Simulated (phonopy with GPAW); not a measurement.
# How the atoms of GaH₃ vibrate

GaH₃, cubic, space group Pm3̄m (No. 221); a = 3.543 Å. The arrows show how the atoms move in three of the vibrations at the zone centre; half a period later all arrows turn round. Modes computed with PBE in GPAW and phonopy from the forces in 1 × 1 × 1 supercells with displaced atoms (12 × 12 × 12 k-points for the unit cell).

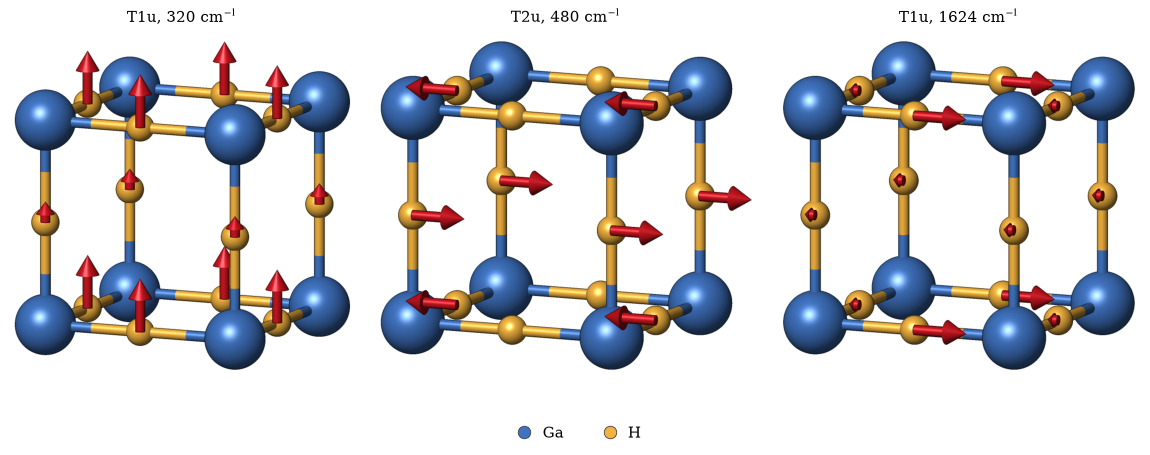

The T1u mode at 320 cm⁻¹ is threefold, so the motion can also point elsewhere; in it H has 96 % of the kinetic energy. The T2u mode at 480 cm⁻¹ is threefold, so the motion can also point elsewhere; in it only H atoms move. The T1u mode at 1624 cm⁻¹ is threefold, so the motion can also point elsewhere; in it only H atoms move.

This is a hypothetical crystal: its structure was drawn up for calculations, not measured.

Cost of the run (GPAW, forces on displaced supercells, PBE, GaH3, 4 atoms, k-mesh 12×12×12, supercell 1×1×1): 1.7 min of wall time on 4 MPI ranks of Intel Xeon at 2.50GHz (Skylake/Cascade Lake), shared host.
